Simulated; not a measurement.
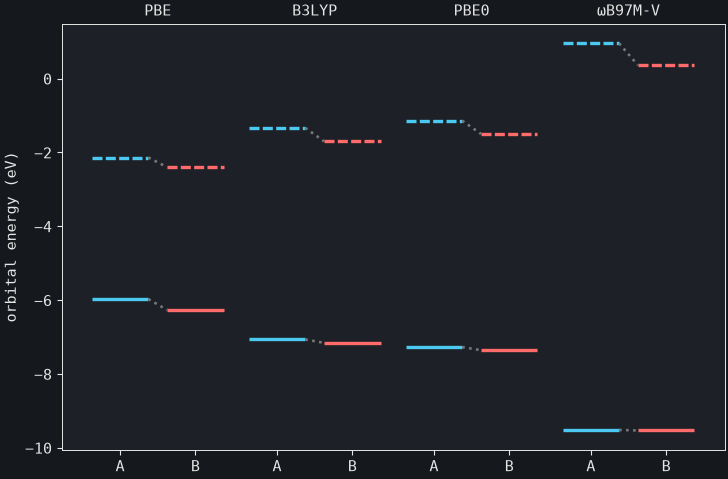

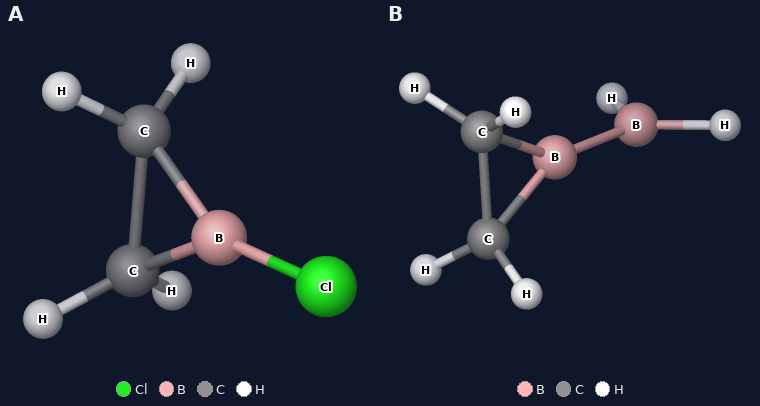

One change: A, C₂H₄BCl (SMILES ClB1CC1), becomes B, C₂H₆B₂ (SMILES BB1CC1). Cl on B is replaced by BH₂. HOMO (solid) and LUMO (dashed) computed in def2-TZVPP at PBE0-D4/def2-TZVP geometries, both minima by their frequencies, gas phase. Empty levels above zero depend strongly on the basis.

> What does the change do to HOMO and LUMO?

PBE: the HOMO falls by 0.30 eV, the LUMO falls by 0.26 eV, and the separation goes from 3.83 to 3.87 eV. B3LYP: the HOMO falls by 0.09 eV, the LUMO falls by 0.36 eV, and the separation goes from 5.73 to 5.46 eV. PBE0: the HOMO falls by 0.08 eV, the LUMO falls by 0.36 eV, and the separation goes from 6.13 to 5.86 eV. ωB97M-V: the HOMO hardly moves, the LUMO falls by 0.59 eV, and the separation goes from 10.47 to 9.89 eV.

> Do the functionals agree on the effect?

They agree on the direction for both levels; the HOMO shift lies between −0.30 and −0.01 eV and the LUMO shift between −0.59 and −0.26 eV, while the separations themselves differ by up to 6.6 eV between functionals.
